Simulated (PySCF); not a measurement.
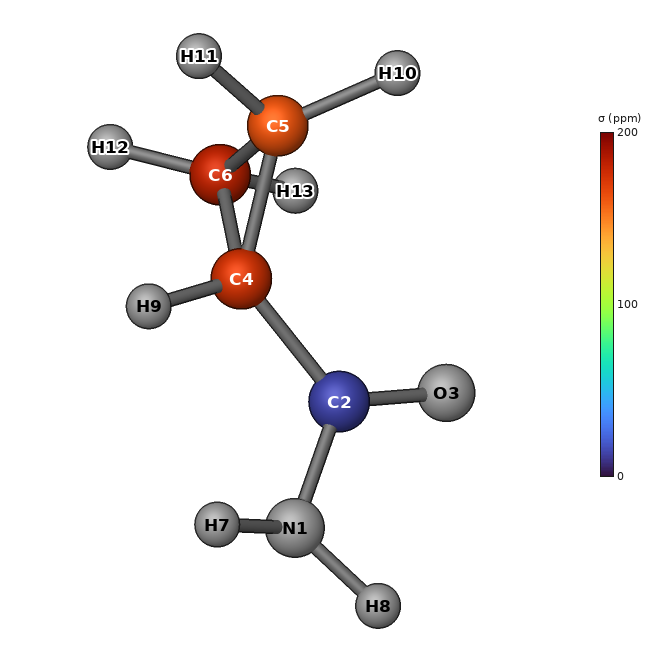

Atoms are coloured by their isotropic NMR shieldings (C only, the others grey). Geometry: a distorted geometry made from a computed GFN2-xTB structure, not a minimum. Level of theory: GIAO PBE0/pcSseg-1 NMR shielding, non-relativistic, gas phase (PySCF 2.14.0).

**Which C atom is the most shielded (lowest chemical shift)?**

C6 (180.3 ppm).

**Which C atom is the least shielded (highest chemical shift)?**

C2 (14.7 ppm).

**How wide is the range of C shifts?**

165.6 ppm.

List the isotropic NMR shieldings of the C atoms.

```tsv
atom	σ (ppm)
C2	14.7
C4	172.8
C5	161.3
C6	180.3
```

Cost: the PBE0/pcSseg-1 NMR shielding run behind this (13 atoms in its input) needed 13 s (wall time) on one thread (processor not recorded).
